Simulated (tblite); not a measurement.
Geometry relaxation of CH10N2OSi3 (part 1 of 2)

CH10N2OSi3, SMILES O=CN[SiH2]N([SiH3])[SiH3], computed with GFN2-xTB geometry optimisation, gas phase (tblite 0.8.0).

It belongs to a series of runs on one base structure; here: H on Si replaced by NHCHO.

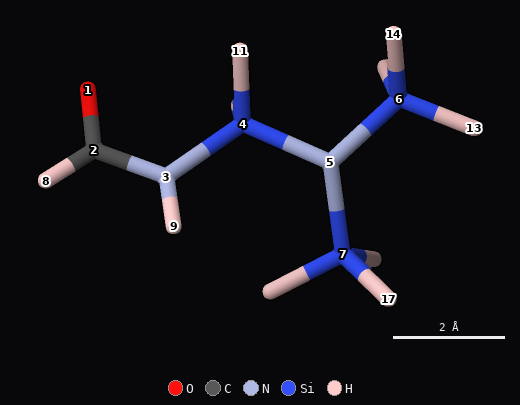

Figure 1. The structure as given in the input (stick view, seen on its broad side; atoms are numbered from 1 in the order of the input). Bond lengths as drawn: C–H 1.08 Å, C–N 1.43 Å, C–O 1.27 Å, H–N 1.05 Å, H–Si 1.46 to 1.49 Å and N–Si 1.77 to 1.79 Å.

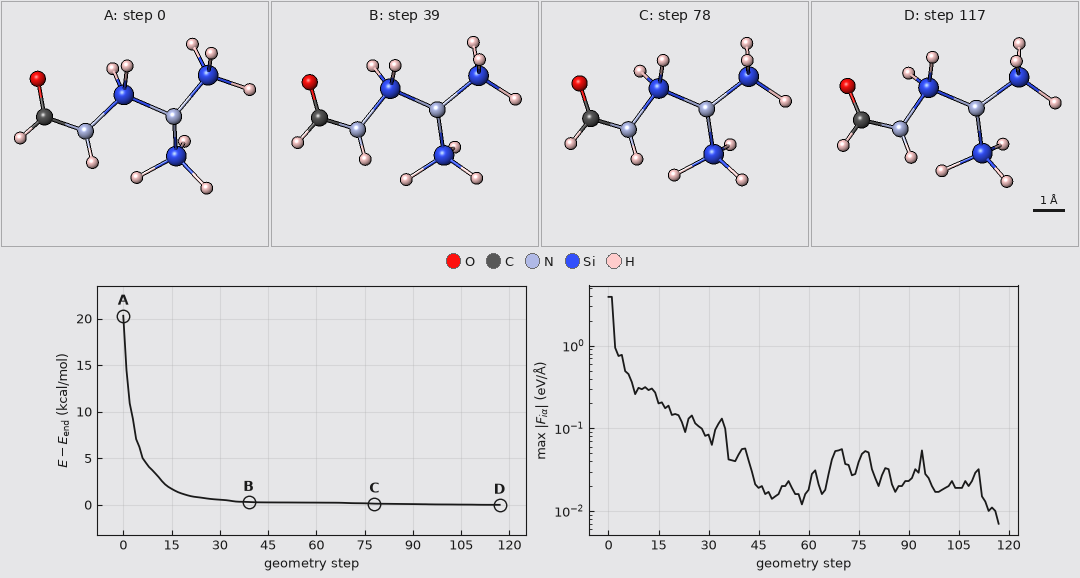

Figure 2. Frames of the relaxation (ball-and-stick view, seen at a tilt) above the curves, on which the letters mark them (steps are counted from 0).

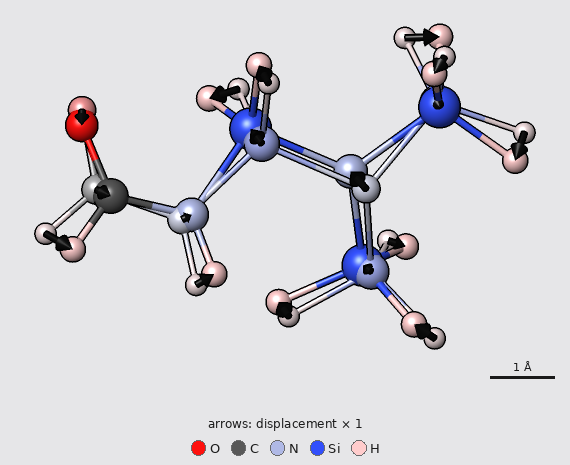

Figure 3. Start (faint) and end (solid) with the displacements as black arrows, at true length (ball-and-stick view, seen at a tilt). The two geometries are laid on each other by the best rigid fit. The largest move after the best rigid fit is that of H8, 0.60 Å. By element the largest moves are H 0.60 Å, N 0.55 Å, Si 0.37 Å, C 0.30 Å, O 0.27 Å. Distances before and after: C2–N3 1.427 → 1.337 Å, O1–C2 1.269 → 1.207 Å, Si4–N5 1.788 → 1.739 Å, N3–H9 1.051 → 1.006 Å. Among the angles that change: Si4–N5–Si6 106.9° → 117.6°, H10–Si4–H11 104.4° → 114.9°, N3–Si4–N5 113.6° → 104.7°. Over 117 geometry steps the energy falls by 20.3 kcal/mol. The largest force component goes from 3.9 to 0.007 eV/Å. (Atoms are counted from 1 in the order of the input.)

These pictures come from the run below.

Input
```
{"job": {"kind": "relax", "xc": "GFN2-xTB", "basis": "xTB"}, "charge": 0, "multiplicity": 1}
O      3.435100    -1.058800    -0.208800
C      3.235400     0.065100     0.345900
N      1.891200     0.477200     0.592600
Si     0.588700    -0.596800     0.057600
N     -1.047800     0.027400     0.418500
Si    -2.199800    -1.227900    -0.079500
Si    -1.353900     1.637700    -0.270200
H      4.063500     0.687100     0.658400
H      1.688500     1.398500     1.055800
H      0.733500    -1.010400    -1.356100
H      0.696600    -1.866600     0.828400
H     -1.867100    -1.858300    -1.356900
H     -3.592800    -0.768700     0.029600
H     -2.062900    -2.332900     0.914000
H     -0.089200     2.388500    -0.296000
H     -1.866200     1.605700    -1.641500
H     -2.259600     2.445300     0.597200
```

The first line tells a small driver script what to run in tblite; the rest is the geometry in Å.

Run as:
```bash
OMP_NUM_THREADS=1 python <driver script> task.json out
```

Log
```
step      E/eV     max force
  0    -609.86546    4.528
  1    -610.11884    4.577
  2    -610.27294    1.028
  3    -610.34575    0.811
  4    -610.43970    0.928
  5    -610.47589    0.622
  6    -610.52799    0.538
  7    -610.54934    0.461
  8    -610.56947    0.301
  9    -610.58399    0.385
 10    -610.60005    0.386
 11    -610.61658    0.351
 12    -610.63500    0.377
 13    -610.65047    0.304
 14    -610.66208    0.272
 15    -610.67103    0.210
 16    -610.67934    0.238
 17    -610.68663    0.228
 18    -610.69229    0.238
 19    -610.69708    0.159
 20    -610.70154    0.216
 21    -610.70542    0.209
 22    -610.70815    0.137
 23    -610.71003    0.123
 24    -610.71188    0.135
 25    -610.71403    0.163
 26    -610.71622    0.152
 27    -610.71812    0.118
 28    -610.71961    0.101
 29    -610.72082    0.091
 30    -610.72190    0.106
 31    -610.72293    0.080
 32    -610.72420    0.102
 33    -610.72612    0.123
 34    -610.72852    0.154
 35    -610.73046    0.118
 36    -610.73137    0.047
 37    -610.73170    0.055
 38    -610.73203    0.058
 39    -610.73257    0.059
 40    -610.73322    0.059
 41    -610.73374    0.059
 42    -610.73405    0.042
 43    -610.73424    0.032
 44    -610.73438    0.025
 45    -610.73448    0.023
 46    -610.73455    0.021
 47    -610.73462    0.021
 48    -610.73469    0.024
 49    -610.73474    0.018
 50    -610.73478    0.017
 51    -610.73482    0.018
 52    -610.73488    0.022
 53    -610.73496    0.023
 54    -610.73505    0.024
 55    -610.73513    0.022
 56    -610.73521    0.019
 57    -610.73527    0.017
 58    -610.73532    0.014
 59    -610.73536    0.018
 60    -610.73542    0.021
 61    -610.73550    0.030
 62    -610.73560    0.031
 63    -610.73569    0.021
 64    -610.73575    0.023
 65    -610.73580    0.025
 66    -610.73588    0.030
 67    -610.73605    0.043
 68    -610.73635    0.058
 69    -610.73683    0.070
 70    -610.73738    0.063
 71    -610.73785    0.040
 72    -610.73812    0.038
 73    -610.73828    0.029
 74    -610.73844    0.035
 75    -610.73868    0.041
 76    -610.73909    0.070
 77    -610.73968    0.078
 78    -610.74023    0.070
 79    -610.74048    0.041
 80    -610.74076    0.029
 81    -610.74084    0.022
 82    -610.74099    0.029
 83    -610.74114    0.036
 84    -610.74134    0.035
 85    -610.74151    0.022
 86    -610.74167    0.022
 87    -610.74184    0.023
 88    -610.74201    0.026
 89    -610.74217    0.030
 90    -610.74233    0.030
 91    -610.74249    0.030
 92    -610.74272    0.035
 93    -610.74298    0.029
 94    -610.74307    0.067
 95    -610.74344    0.034
 96    -610.74363    0.026
 97    -610.74383    0.025
 98    -610.74393    0.024
 99    -610.74402    0.018
100    -610.74407    0.019
101    -610.74413    0.020
102    -610.74423    0.021
103    -610.74439    0.027
104    -610.74454    0.024
105    -610.74464    0.020
106    -610.74471    0.020
107    -610.74477    0.029
108    -610.74486    0.027
109    -610.74504    0.031
110    -610.74531    0.034
111    -610.74550    0.037
112    -610.74559    0.020
113    -610.74564    0.014
114    -610.74567    0.012
115    -610.74571    0.012
116    -610.74574    0.011
117    -610.74576    0.009
```

Trajectory as extended XYZ (Å, eV, eV/Å), 13 of the 118 frames kept, from step=0 to step=117
```
17
Properties=species:S:1:pos:R:3:forces:R:3 step=0 energy=-609.86546
O     3.4351   -1.0588   -0.2088   -0.7210   3.8950   1.8490
C     3.2354    0.0651    0.3459   -2.6200  -3.4120  -1.4140
N     1.8912    0.4772    0.5926    1.9500   0.3300  -0.0730
Si    0.5887   -0.5968    0.0576    0.1100  -0.8070   0.4590
N    -1.0478    0.0274    0.4185    0.4660   0.1220  -1.3980
Si   -2.1998   -1.2279   -0.0795    0.0010  -0.4650   1.0300
Si   -1.3539    1.6377   -0.2702   -0.0570   0.1680   0.5810
H     4.0635    0.6871    0.6584   -0.1350   0.3540   0.1360
H     1.6885    1.3985    1.0558    0.5740  -1.3610  -0.7010
H     0.7335   -1.0104   -1.3561    0.0750   0.4570   0.2020
H     0.6966   -1.8666    0.8284   -0.0020   0.5160  -0.0280
H    -1.8671   -1.8583   -1.3569   -0.1210   0.2370  -0.1250
H    -3.5928   -0.7687    0.0296    0.3120   0.1860  -0.1480
H    -2.0629   -2.3329    0.9140    0.0330   0.4120  -0.2140
H    -0.0892    2.3885   -0.2960    0.0060  -0.0670   0.0090
H    -1.8662    1.6057   -1.6415   -0.0420  -0.0690   0.0220
H    -2.2596    2.4453    0.5972    0.1710  -0.4960  -0.1850
17
Properties=species:S:1:pos:R:3:forces:R:3 step=10 energy=-610.60005
O     3.3674   -1.0350   -0.1878   -0.1950   0.2970   0.1510
C     3.1076    0.0237    0.3343   -0.0300  -0.0810   0.0600
N     1.8605    0.4502    0.5698   -0.1880  -0.0740  -0.0310
Si    0.6240   -0.6898    0.0471    0.0270   0.0720  -0.1340
N    -0.9735    0.0052    0.1983    0.1310  -0.0650   0.0180
Si   -2.1756   -1.2512   -0.0250    0.0340   0.1190  -0.1610
Si   -1.3202    1.6569   -0.2826    0.0370  -0.1630  -0.0720
H     3.8758    0.7330    0.6806    0.2370  -0.0130  -0.0510
H     1.7438    1.3465    1.0230   -0.1160  -0.2390  -0.1260
H     0.8349   -0.9227   -1.3910    0.1130  -0.0680   0.2240
H     0.7190   -1.8510    0.9420    0.0020   0.1720  -0.1410
H    -1.9366   -1.8072   -1.3616   -0.1010  -0.0870   0.0510
H    -3.5082   -0.6641    0.0244    0.0100   0.1080   0.0820
H    -2.0110   -2.2899    0.9870    0.0450   0.0870   0.0300
H    -0.0517    2.3965   -0.2737   -0.0860  -0.0150   0.0050
H    -1.8950    1.6178   -1.6346    0.0340   0.1100   0.0500
H    -2.2682    2.2932    0.6388    0.0440  -0.1620   0.0470
17
Properties=species:S:1:pos:R:3:forces:R:3 step=20 energy=-610.70154
O     3.2855   -1.0268   -0.1361    0.0280   0.0140   0.0390
C     3.0680    0.0518    0.3654   -0.0610   0.0250   0.0670
N     1.8202    0.4692    0.5727   -0.0890  -0.0270  -0.0380
Si    0.6831   -0.7233   -0.0135   -0.1200  -0.1490  -0.1010
N    -0.9101   -0.0334    0.0738    0.0170   0.0100  -0.0170
Si   -2.1796   -1.2218   -0.0470    0.0480   0.0430  -0.0270
Si   -1.2986    1.6225   -0.3038    0.0480  -0.0240  -0.0220
H     3.8692    0.7348    0.6736    0.1250   0.1060   0.0500
H     1.6028    1.3461    1.0115    0.1340   0.0420  -0.0170
H     0.9965   -0.9963   -1.4145   -0.0160  -0.0430   0.0460
H     0.7356   -1.8356    0.9330    0.0270   0.0050  -0.0900
H    -2.0684   -1.8723   -1.3518   -0.0680  -0.0450  -0.0110
H    -3.4485   -0.5154    0.0908   -0.0150  -0.0110   0.0160
H    -1.9614   -2.1810    1.0242   -0.0350  -0.0720   0.0640
H    -0.0680    2.4100   -0.2635    0.0210   0.0520   0.0220
H    -1.8889    1.7112   -1.6409   -0.0200   0.0350  -0.0190
H    -2.2442    2.0723    0.7151   -0.0240   0.0400   0.0370
17
Properties=species:S:1:pos:R:3:forces:R:3 step=29 energy=-610.72082
O     3.3094   -1.0176   -0.0798    0.0760  -0.0370  -0.0020
C     3.0649    0.0672    0.3937    0.0040  -0.0010   0.0100
N     1.8077    0.4747    0.5562   -0.0060  -0.0140  -0.0390
Si    0.6913   -0.7367   -0.0498   -0.0370  -0.0810  -0.0170
N    -0.9018   -0.0444    0.0213    0.0250  -0.0100  -0.0330
Si   -2.1846   -1.2260   -0.0471    0.0040   0.0320   0.0260
Si   -1.2852    1.6265   -0.3086    0.0110  -0.0210   0.0120
H     3.8523    0.7712    0.7053    0.0420   0.0270   0.0430
H     1.6131    1.3642    0.9810   -0.0670   0.0110  -0.0380
H     1.0267   -1.0634   -1.4340   -0.0100   0.0550   0.0230
H     0.7565   -1.8644    0.8756   -0.0050   0.0300  -0.0150
H    -2.1534   -1.9163   -1.3360    0.0060  -0.0050  -0.0120
H    -3.4357   -0.4960    0.1203   -0.0440   0.0150   0.0050
H    -1.9824   -2.1759    1.0406    0.0170  -0.0180   0.0170
H    -0.0706    2.4419   -0.2442    0.0090  -0.0220   0.0050
H    -1.8897    1.7625   -1.6358    0.0010   0.0010  -0.0180
H    -2.2254    2.0443    0.7303   -0.0250   0.0390   0.0330
```

Timing: the GFN2-xTB geometry optimisation behind this (17 atoms in its input) took 1.6 s (wall time) on one thread of Arm Neoverse N1, with a peak memory of 0.18 GiB. The host was shared with other jobs, which can slow a run.
